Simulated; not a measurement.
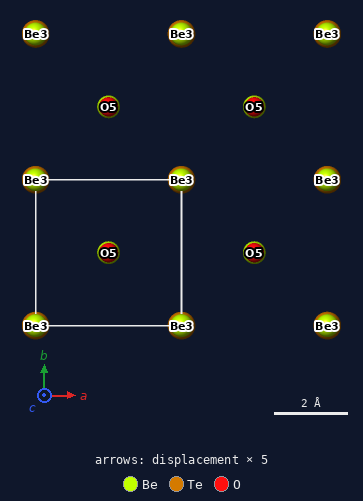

A relaxation of solid Be$_{3}$TeO$_{2}$ (a generated structure, set up in P4/mmm) (coarse preliminary run). The starting structure is drawn; blue arrows show the displacements (the part carried along by the change of the cell is left out), 5 times their true length.

A ball-and-stick model of the cell of the calculation, repeated 2 × 2 × 1 with one cell outlined, seen along the c axis.

All numbers below come from DFT PBE, scalar-relativistic, plane waves, PAW. Settings: plane-wave cutoff 420 eV; k-point mesh 4 × 4 × 4; occupations gaussian; smearing width 0.1 eV; no spin polarisation; cell and atoms relaxed; force threshold 0.04 eV/Å; at most 70 steps.

Q: Which element moves most?

A: Beryllium: up to 0.18 Å, against 0.00 Å for tellurium.

Q: Describe the change and its energy.

A: After 9 accepted moves (12 points after the start) the energy has fallen by 561 meV per atom. Largest force component: 13 eV/Å at the start, 0.02 eV/Å at the end. Pressure: 14.81 GPa at the start and 0.10 GPa at the end. At 3 points the geometry stayed and the basis and grid were re-selected for the new cell (energy shift of 36.5 meV per atom at most each time). The largest moves relative to the cell, 0.18 Å, are those of Be atoms. Te and O stay in place. The drawn cell changes as follows: a = b 3.999 → 5.168 Å (+29.2 %), c 5.722 → 5.550 Å (−3.0 %); the volume changes by +62.0 %. Among the contacts that change: O–Te 2.828 → 3.655 Å, Be–O 1.621 → 1.393 Å, Be–O 1.240 → 1.382 Å, Be–Te 2.861 → 2.775 Å. The space group stays P4/mmm (No. 123). The run took 37 s on 1 thread of Arm Neoverse V2, with other jobs on the host, peak memory 0.4 GiB.

Limits of the set-up: the k-point mesh is coarse for a cell with partly filled bands.
